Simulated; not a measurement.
**Zn₂CdS₃: single-point calculation**

The run: single-point calculation of Zn₂CdS₃ (I4/mmm, 6 atoms in the cell). Method and program: DFT, PBE, plane waves, PAW, no spin polarisation.

The structure was built on a prototype by a generator; it need not be a known phase. The geometry comes from this level: r2SCAN (a point of a series of volumes). It belongs to a series of runs on one base structure; here: volume +12%. Figures and captions count atoms from 1; the log counts them from 0 in places.

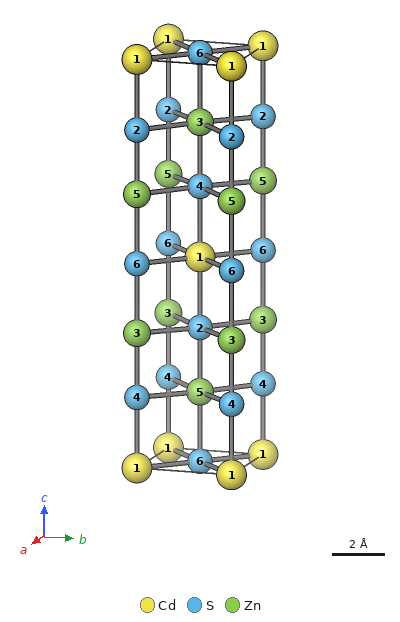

**Figure 1.** The structure as given in the input (ball-and-stick view of the cell 2 times as large as that of the calculation, set on its symmetry axes, seen slightly off an axis; atoms are numbered from 1 in the order of the input). An atom can appear more than once, as a periodic image. Near neighbours in the periodic cell (some may lie outside the picture): Cd has 6 S at 2.72 to 2.79 Å; S has 1 Cd at 2.79 Å and 5 Zn at 2.53 to 2.72 Å; Zn has 6 S at 2.53 to 2.74 Å; S has 4 Cd at 2.72 Å and 2 Zn at 2.74 Å.

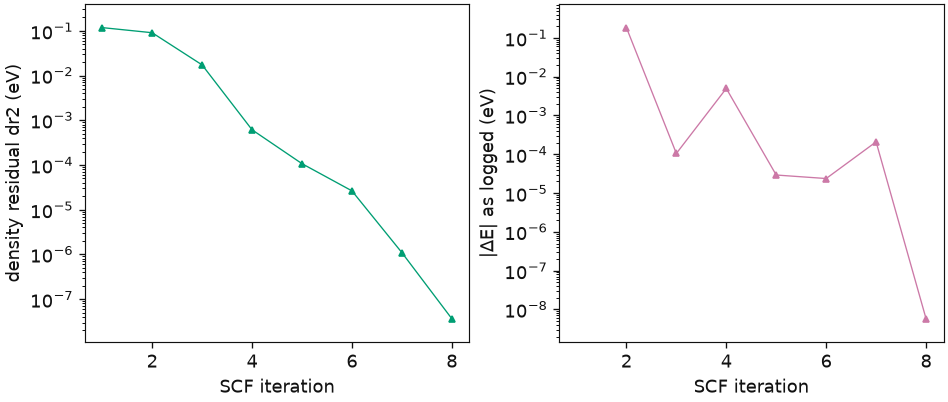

**Figure 2.** Convergence of the self-consistent field: density residual dr2 and size of the energy change against the SCF iteration. The residual falls at every step.

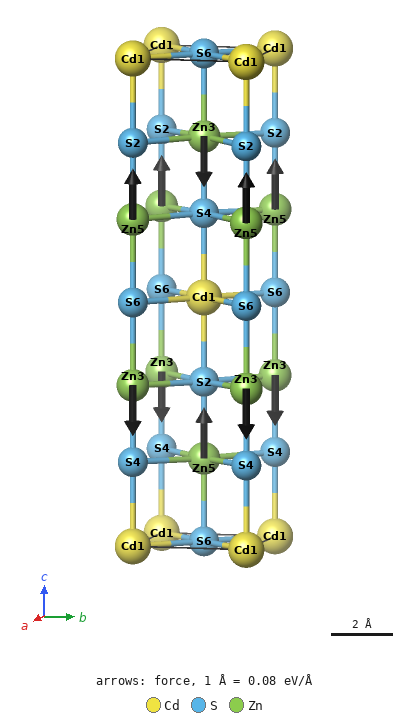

**Figure 3.** Forces on the atoms as black arrows (ball-and-stick view of the cell 2 times as large as that of the calculation, set on its symmetry axes, seen slightly off an axis; atoms are numbered from 1 in the order of the input). The largest act on Zn3, Zn5 (0.13 eV/Å). 

These pictures come from the run below.

### The input
```yaml
crystal:
  lattice:
    - [-1.9214286409, 1.9214286409, 8.0675751351]
    - [1.9214286409, -1.9214286409, 8.0675751351]
    - [1.9214286409, 1.9214286409, -8.0675751351]
  atoms:
    - { symbol: Cd, position: [0.0, 0.0, 0.0] }
    - { symbol: S, position: [0.8271723321, 0.8271723321, 0.0] }
    - { symbol: Zn, position: [0.3298791886, 0.3298791886, 0.0] }
    - { symbol: S, position: [0.1728276679, 0.1728276679, 0.0] }
    - { symbol: Zn, position: [0.6701208114, 0.6701208114, 0.0] }
    - { symbol: S, position: [0.5, 0.5, 0.0] }
kpoints:
  mp_grid: { grid: [4, 4, 4] }
hamiltonian:
  xc: pbe
scf:
  occupations: { method: fermi_dirac, width: 0.02 }
  n_extra_bands: 5
output:
  forces: true
  stress: true
  eigenvalues: true
basis:
  ecutwfc: 260
```

Launch command:
```bash
dft run input.yaml --threads 2 --pin off --max-ram 3686MiB --backend cpu --events-out ev --progress --plain --runs-dir out
```

### Log
```
Warning: basis.ecutwfc = 260 eV is below the records' recommended 420 eV, and the density's cutoff is lower with it unless basis.ecutrho_ratio is high enough to keep the records' density cutoff: compare with a run at a higher cutoff
basis.fft_grid_basis auto: the FFT boxes are laid along the combinations [[1, 0, 1], [0, 1, 1], [0, 0, 1]] of the cell's own vectors, 3.843, 3.843 and 8.513 Å long. The dense box has 24×24×45 points. Along the cell's own vectors, as sized, it would have 45×45×45, 3.52 times as many. Of the 16 symmetry operations that the crystal satisfies within crystal.symmetry.tolerance (time reversal apart; of a slab, those that keep its plane) the dense box along the cell's own vectors carries 16, and the one as laid loses 12 of those. basis.fft_grid_basis: typed keeps the cell's own vectors: state it where this run's energies or levels are differenced outside the engine with another run's, or held beside a run that keeps those vectors.
scf.n_extra_bands = 5 over 31 filled bands (N_el = 62.0): the run solves 36 bands
Engine: dft, aarch64-unknown-linux-gnu
Pseudopotentials: kind: paw
Pseudopotential: Cd, paw, valence charge 20, recommended cutoff 420 eV (normal), Cd.paw
Pseudopotential: S, paw, valence charge 6, recommended cutoff 420 eV (normal), S.paw
Pseudopotential: Zn, paw, valence charge 12, recommended cutoff 420 eV (normal), Zn.paw
Functional definition: PBE
  parameter kappa = 0.804
  parameter beta = 0.06672455060314922
  exchange = pbe_x(kappa = kappa, mu = beta*pi^2/3)
  correlation = pbe_c(beta = beta)
Crystal: 6 atoms, lattice volume = 119.138 Å³
Basis set: ecut = 260 eV, 1121 PW (Γ), FFT grids on a1+a3, a2+a3, a3, exchange–correlation on 48×48×90 points (8 copies of the dense FFT grid, shifted against one another)
Bands: 36, of which v1, the nominal top of the filled ones, is band 31 counted from 1 (30 counted from 0)
Symmetry: 16 space group operations
Space group: I4/mmm (ITA 139), of the structure as read, at distance tolerance 4.9e-5 Å
k-points: 13 of 64
Non-local potential: Cd, projectors of the file, l = 0: 3, l = 1: 2, l = 2: 2, l = 3: 1
Non-local potential: S, projectors of the file, l = 0: 2, l = 1: 2, l = 2: 2
Non-local potential: Zn, projectors of the file, l = 0: 2, l = 1: 2, l = 2: 3, l = 3: 1
PAW form: soft (Blöchl's): semilocal exchange-correlation on the pseudo side does not see the compensation charge
PAW one-centre angular grid: Cd, 590 points (default); XC on 64 Gauss nodes
PAW one-centre angular grid: S, 110 points (default); XC on 64 Gauss nodes
PAW one-centre angular grid: Zn, 590 points (default); XC on 64 Gauss nodes
Initial density: superposition of atomic densities (neutral atoms: chi_scale 0, normalization atom), corrected by the library's trained network
Initial wavefunctions: pseudopotential atomic-orbital guess
Functional: x = pbe(κ = 0.804, μ = 0.2195149727645171), c = pbe(β = 0.06672455060314922)
SCF iter   1: F=—  HF=-17599.010229 eV  |F-HF|=—  |Δ(HF+E_count)|=         —  Δρ=1.40e-2  dr2=1.18e-1  ethr=1.77e-3  ⟨swp⟩=7.1  Hψ=1746  notcnv=0
preconditioner: auto → Resta (q_TF=auto, 2.447 Å⁻¹)  ε∞=7.6  [insulator: Δε(μ)=0.352 eV  Ē_g=9.756 eV  σ=0.020 eV  W_gap=0.66  n_scr=34 (ndim 8)  ℏωp=25.0 eV  f_vac=0.003  D(μ)=3.22/eV (n_scr^D=20)  ε∞_Penn≈7.6]
SCF iter   2: F=—  HF=-17598.825891 eV  |F-HF|=—  |Δ(HF+E_count)|=   1.84e-1  Δρ=1.12e-2  dr2=9.07e-2  ethr=1.91e-4  ⟨swp⟩=2.0  Hψ=1028  notcnv=0  defer=10
SCF iter   3: F=—  HF=-17598.825996 eV  |F-HF|=—  |Δ(HF+E_count)|=   1.05e-4  Δρ=4.74e-3  dr2=1.73e-2  ethr=1.46e-4  ⟨swp⟩=2.0  Hψ=510  notcnv=0  defer=10
SCF iter   4: F=—  HF=-17598.821025 eV  |F-HF|=—  |Δ(HF+E_count)|=   4.97e-3  Δρ=7.68e-4  dr2=6.13e-4  ethr=2.79e-5  ⟨swp⟩=2.0  Hψ=512  notcnv=0  defer=10
SCF iter   5: F=—  HF=-17598.820995 eV  |F-HF|=—  |Δ(HF+E_count)|=   2.92e-5  Δρ=2.90e-4  dr2=1.07e-4  ethr=9.88e-7  ⟨swp⟩=2.1  Hψ=844  notcnv=0  defer=10
SCF iter   6: F=—  HF=-17598.821019 eV  |F-HF|=—  |Δ(HF+E_count)|=   2.37e-5  Δρ=1.22e-4  dr2=2.64e-5  ethr=1.72e-7  ⟨swp⟩=1.8  Hψ=670  notcnv=0  defer=10
SCF iter   7: F=—  HF=-17598.820810 eV  |F-HF|=—  |Δ(HF+E_count)|=   2.09e-4  Δρ=2.24e-5  dr2=1.10e-6  ethr=4.26e-8  ⟨swp⟩=2.2  Hψ=746  notcnv=0  defer=10
SCF iter   8: F=-17598.820810 eV  HF=-17598.820810 eV  |F-HF|=2.06e-8  |Δ(HF+E_count)|=   5.80e-9  Δρ=3.46e-6  dr2=3.66e-8  ethr=1.61e-10  ⟨swp⟩=5.9  Hψ=2016  notcnv=0
SCF 1 converged in 8 iterations: F = -17598.820810 eV  dr2 = 3.66e-8
  greatest PAW one-centre occupation: 1.002 electrons in one spin orbital (limit 2), on the Cd atom at site 0 (counted from 0), in its partial waves of l = 1
SCF converged after 8 iterations
Free energy (F): -17598.820810 eV
Harris-Foulkes:  -17598.820810 eV  (|F-HF|=2.06e-8)
Internal energy: -17598.816904 eV  (E = F + TS)
E sigma→0 (E₀):  -17598.818857 eV
Entropy (-TS):   -0.003906 eV (-0.651 meV/atom)
Fermi energy:    7.208223 eV
--- Per-component energies (eV) ---
  E_band       = -452.811517
  E_kinetic    = 1089.452766
  E_local      = -7658.599772  (includes V_loc(G=0)·N_el)
  E_nonlocal   = 1371.185409
  E_hartree    = 3368.667480
  E_xc         = -737.768454
  E_vxc        = -581.788563  (∫ρ·V_xc dr)
  E_paw        = -9568.666658  (= ΣΔE_a)
  E_vpaw       = -1410.333741  (= ΣTr[D̂ρ^β])
  E_aug_tail   = -0.058741  (compensation charges beyond the density's cutoff)
  E_ewald      = -5463.028934
  E_smearing   = -0.003906  (= −TS)
  E_closure    = -0.000000  (closes the sum)
  Σ components = -17598.820810   (vs F -17598.820810, Δ=0.00e0)
--- Forces (eV/Å), atoms counted from 1 ---
  atom   1  Cd     0.00000000     0.00000000    -0.00000000
  atom   2  S      0.00000000    -0.00000000    -0.00016884
  atom   3  Zn     0.00000000     0.00000000    -0.13483047
  atom   4  S      0.00000000    -0.00000000     0.00016884
  atom   5  Zn     0.00000000     0.00000000     0.13483047
  atom   6  S     -0.00000000     0.00000000     0.00000000
  max |Σ_I F_I| component: 5.55e-17 eV/Å
--- Stress (GPa, compression-positive) ---
       -4.939727      -0.000000      -0.000000
       -0.000000      -4.939727       0.000000
        0.000000      -0.000000      -5.611933
  P = ⅓ Tr σ = -5.1638 GPa (-51.638 kbar)
--- Band table (eV; the first three rows and the last of 13) ---
  k-point 0: bands = ["-94.8920", "-55.8665", "-55.8599", "-55.8599", "-5.4463", "-4.7434", "-4.2703", "-0.6348", "-0.5292", "-0.4357", "-0.4299", "-0.4299", "0.6012", "0.6265", "0.6432", "0.6628", "0.6672", "0.6946", "0.6946", "0.7038", "0.7399", "0.7399", "3.7473", "4.0734", "5.5536", "5.5536", "5.6336", "5.6336", "6.5664", "6.8159", "6.8159", "8.0556", "8.6245", "8.7645", "13.4205", "13.7876"]
  k-point 1: bands = ["-94.8935", "-55.8667", "-55.8663", "-55.8646", "-4.8588", "-4.4143", "-4.0690", "-0.7566", "-0.5349", "-0.5329", "-0.4890", "-0.3632", "0.5395", "0.5405", "0.5868", "0.6232", "0.6398", "0.6831", "0.6953", "0.7351", "0.7406", "0.7983", "3.1305", "3.2612", "4.5218", "4.5309", "4.5381", "5.8649", "6.0878", "6.3985", "6.5206", "9.7885", "10.6272", "10.9414", "12.6984", "13.2099"]
  k-point 2: bands = ["-94.8946", "-55.8712", "-55.8681", "-55.8665", "-4.5909", "-4.1076", "-4.0308", "-0.5421", "-0.5419", "-0.5110", "-0.3289", "0.1918", "0.5695", "0.6031", "0.6119", "0.7025", "0.7100", "0.7214", "0.7592", "0.7667", "0.9898", "1.0242", "3.1165", "3.5797", "3.6347", "4.2857", "4.4422", "4.4533", "4.9716", "5.2125", "5.3899", "7.2087", "9.4085", "9.4797", "13.1505", "14.0750"]
  k-point 12: bands = ["-94.8930", "-55.8696", "-55.8605", "-55.8605", "-5.1911", "-5.1142", "-4.2027", "-0.6300", "-0.5344", "-0.4431", "-0.4431", "-0.3878", "0.5397", "0.6311", "0.6719", "0.6802", "0.6802", "0.6878", "0.6896", "0.7405", "0.7405", "0.9918", "3.1185", "5.0446", "5.0970", "5.2317", "5.2317", "6.1545", "6.1545", "6.6168", "6.6168", "7.2232", "10.1480", "10.4060", "13.1025", "13.7944"]
```

### Results in brief

- outcome: converged
- space group (tolerance 0.01 Å): I4/mmm (139)
- electrons treated: 62
- free energy: −17598.8208 eV
- Fermi energy: 7.208 eV
- band gap: 0.04 eV
- pressure: −5.16 GPa
- largest force (length of the vector): 0.135 eV/Å
- hardware: 2 threads of Arm Neoverse V2, 24 GiB of memory available, shared host
- wall time: 0.92 s (CPU time 1.7 s)
- peak memory: 0.34 GiB

Warnings of the run: the cutoff is below the recommended one. The k-point mesh is coarse for a cell of this size, so the results may not be converged.
